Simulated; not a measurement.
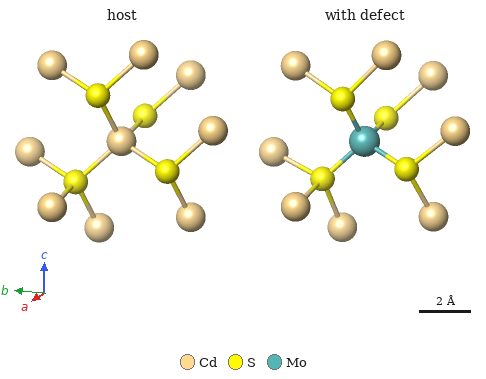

Left: perfect CdS. Right: the same region with one point defect, after relaxing the atoms in a supercell of 64 sites. Style: ball-and-stick. Shown: the atoms within 4.6 Å of one point, in a slice 5.0 Å thick across the line of sight, from a free direction.

The calculation used an electronic-structure code, DFT, PBEsol, PAW, plane waves. (plane-wave cutoff 420 eV; k-point mesh 1 × 1 × 1; mesh shifted by (0.25, 0.25, 0.25); no spin polarisation) Fermi-Dirac smearing of 0.01 eV. The axes drawn are those of the host's conventional cell.

> Which defect is it?

A cadmium atom is replaced by molybdenum.

The charge state of the cell is 0.

> What does the relaxation do around it?

In the host the Cd atom has 4 S at 2.52 Å; the Mo atom ends with 4 S at 2.32 to 2.33 Å. Of the host's atoms, a sulfur atom moves furthest from its site, by 0.20 Å.

Cost: the PBEsol relaxation behind this (64 atoms in its input) took 5.4 s on one NVIDIA GB200 GPU, with 8 threads of Arm Neoverse V2. The machine was shared, and the program was a development build.
